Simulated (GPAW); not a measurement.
# CaPb₃: crystal density minus free atoms

CaPb₃, cubic, space group Pm3̄m (No. 221), with a = 4.980 Å. The map shows the electron density less that of free, spherical, neutral atoms set at the same places, in a plane through a Pb atom and its nearest neighbour. It comes from a density by PBE in GPAW (a 450 eV cutoff and 5 × 5 × 5 k-points). The cell and the atoms were relaxed with PBE first. Red marks more electrons than in the free atoms, blue fewer; grey discs hide the 0.65 Å about each nucleus in or near the plane.

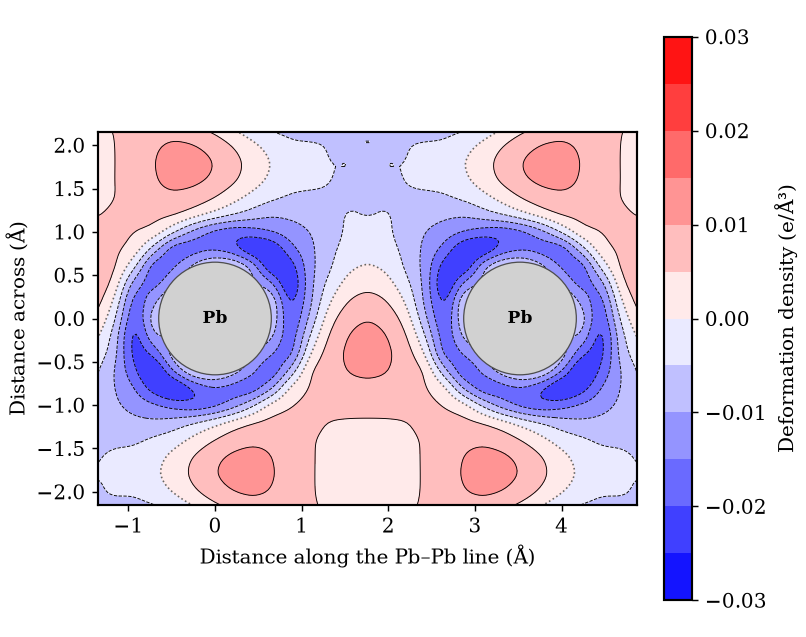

The two atoms are 3.52 Å apart, and the deformation density between them is highest about halfway, at 0.010 e/Å³. There is no strong ridge between the nuclei, as is usual for metals, whose bonding electrons are spread over the whole crystal. Summed over the region nearest to each atom, the charges are Pb −0.03 e and Ca +0.09 e (positive: electrons lost). The structure is taken as given: this run doesn't tell whether it is the form that the compound takes at room conditions.

Unless a measurement is named, the values are calculated.

Measured cost: 14 s on 4 MPI ranks of Arm Neoverse N1, shared host (GPAW, SCF and density, PBE, CaPb3, 4 atoms, k-mesh 5×5×5, cutoff 450 eV).
